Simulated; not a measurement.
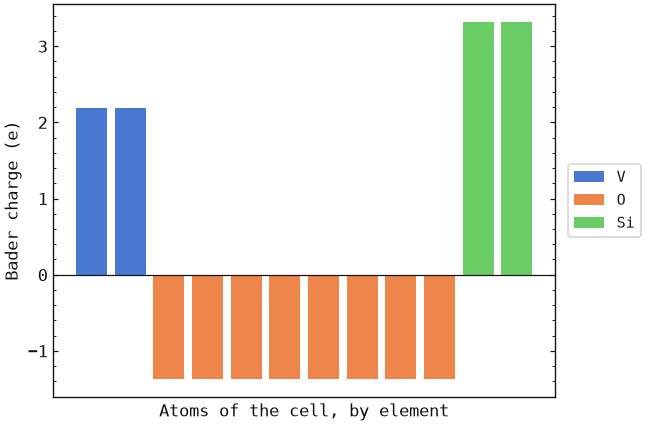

Bader charges of the atoms (positive: electrons lost).

System: VSiO4, space group I4_1/a, 12 atoms in the cell, a structure borrowed from another compound.

Space group I4_1/a:1 (No. 88). a = 4.648 Å, b = 4.648 Å, c = 10.467 Å, α = 90.00°, β = 90.00°, γ = 90.00°
| atom | site | symmetry | x | y | z |
| --- | --- | --- | --- | --- | --- |
| V | 4b | -4.. | 0.5000 | 0.5000 | 0.0000 |
| Si | 4a | -4.. | 0.0000 | 0.0000 | 0.0000 |
| O | 16f | 1 | 0.6500 | 0.7500 | 0.4100 |

Method: DFT with r2SCAN, PAW plane waves, no spin polarisation, 6×6×6 k mesh, 500 eV cutoff, Fermi-Dirac smearing of 0.1 eV.

**Which way does charge flow, and how much?**

The Bader charges are Si +3.32 e, V +2.18 e and O −1.38 e. Summed over the cell, Si gives up most (6.6 e) and O takes most (11.0 e).

The structure was built from a prototype or by substitution, so it need not be a known phase. The atoms aren't at rest in this cell (largest force 1.8 eV/Å), so the relaxed material can differ. The cell is at −18 GPa in this functional.

Cost: the run behind this (12 atoms in its input) took 2.5 min (wall time) on one thread (processor not recorded). The program was a development build.
